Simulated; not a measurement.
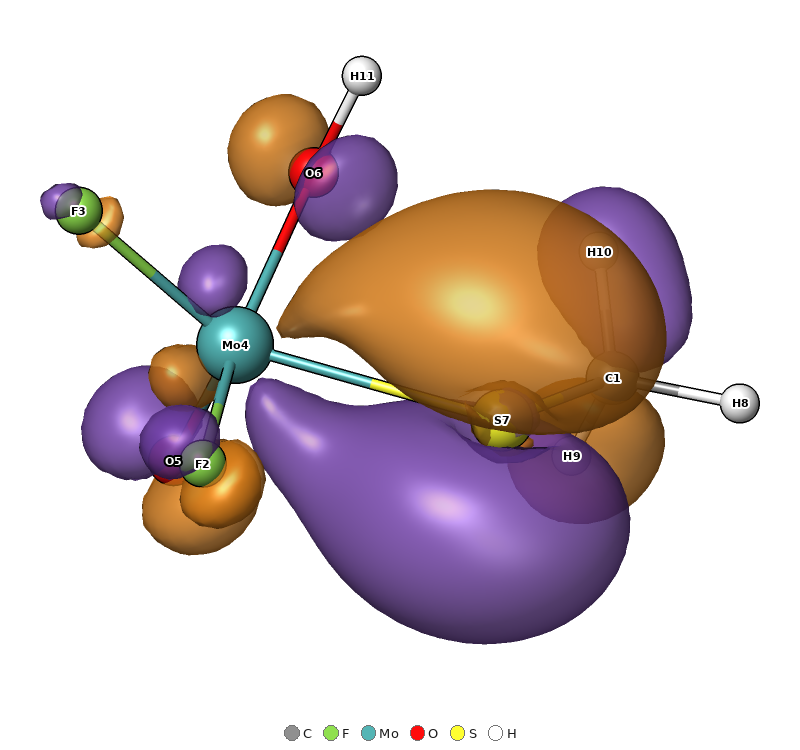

Figure 1: CH₄F₂MoO₂S. The HOMO at ±0.1 Å⁻³ᐟ² (orange and purple are the two phases), seen at an oblique angle.

Geometry: PBE0-D4/def2-SVP; core potentials replace the inner electrons of Mo.

All numbers below come from isolated molecule in a Gaussian basis; Kohn-Sham density functional theory, functional PBE0.

```xyz
11

C     0.8989   -1.5782   -0.5911
F    -0.2437    2.5637   -1.1243
F    -1.8491    2.3395    0.7533
Mo   -0.3295    1.3705    0.2909
O     1.0040    1.6744    1.2114
O    -1.0037   -0.0936    1.2190
S     0.3398   -0.0783   -1.4424
H     1.1546   -2.3110   -1.3689
H     1.7897   -1.3704    0.0178
H     0.1083   -1.9839    0.0549
H    -1.8037   -0.5895    1.0001
```

What is the character of this orbital?

Its weight (Hirshfeld) is mainly on S7 (about 70 %), Mo4 (about 10 %) and C1 (about 5 %); largely a lone pair of S7. Its energy is −7.65 eV.

The run behind this (11 atoms in its input) took 11 s (wall time) on 2 threads of Arm Neoverse V2. Launch command: `dft run input.yaml --threads 2 --pin off --max-ram 6090MiB --events-out events.jsonl --progress --plain --runs-dir runs`. The host was shared with other jobs. The program was a development build.
